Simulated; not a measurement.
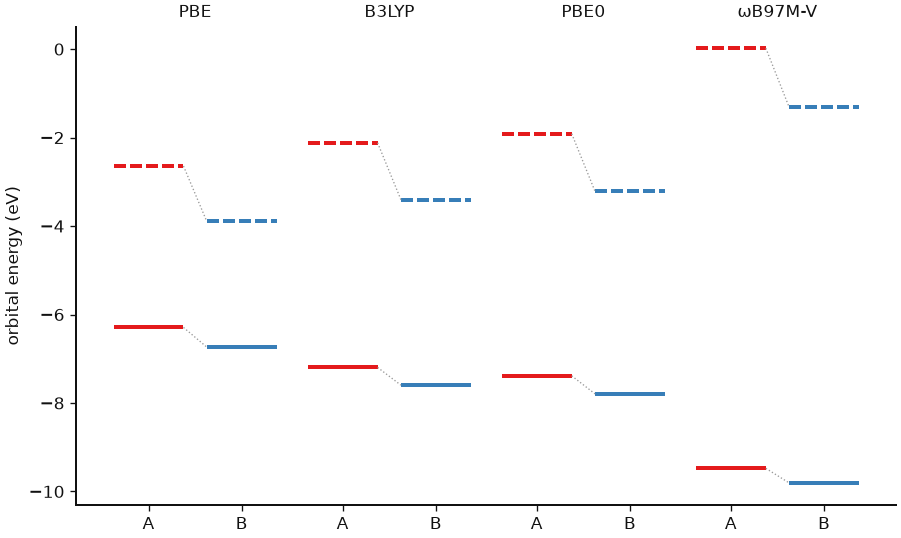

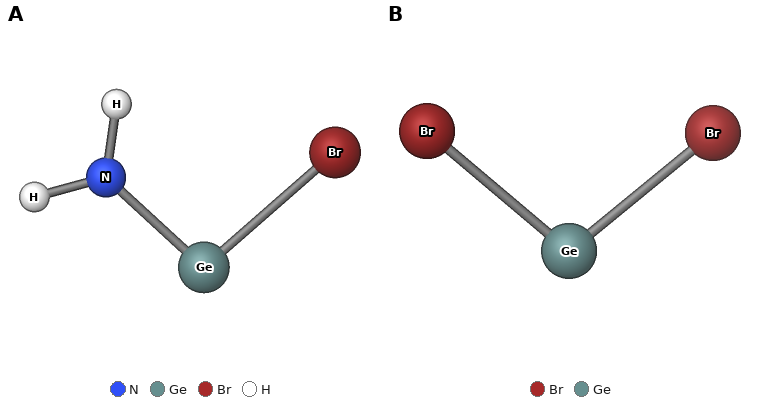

One change: A, GeNH₂Br (SMILES [NH2][Ge][Br]), becomes B, GeBr₂ (SMILES [Br][Ge][Br]). NH₂ on Ge is replaced by Br. HOMO (solid) and LUMO (dashed) computed in def2-TZVPP at PBE0-D4/def2-TZVP geometries, both minima by their frequencies, gas phase. Empty levels above zero depend strongly on the basis.

### What does the change do to HOMO and LUMO?

PBE: the HOMO falls by 0.44 eV, the LUMO falls by 1.25 eV, and the separation goes from 3.65 to 2.84 eV. B3LYP: the HOMO falls by 0.40 eV, the LUMO falls by 1.28 eV, and the separation goes from 5.08 to 4.19 eV. PBE0: the HOMO falls by 0.41 eV, the LUMO falls by 1.30 eV, and the separation goes from 5.47 to 4.58 eV. ωB97M-V: the HOMO falls by 0.33 eV, the LUMO falls by 1.33 eV, and the separation goes from 9.50 to 8.49 eV.

### Do the functionals agree on the effect?

They agree on the direction for both levels; the HOMO shift lies between −0.44 and −0.33 eV and the LUMO shift between −1.33 and −1.25 eV, while the separations themselves differ by up to 5.8 eV between functionals.
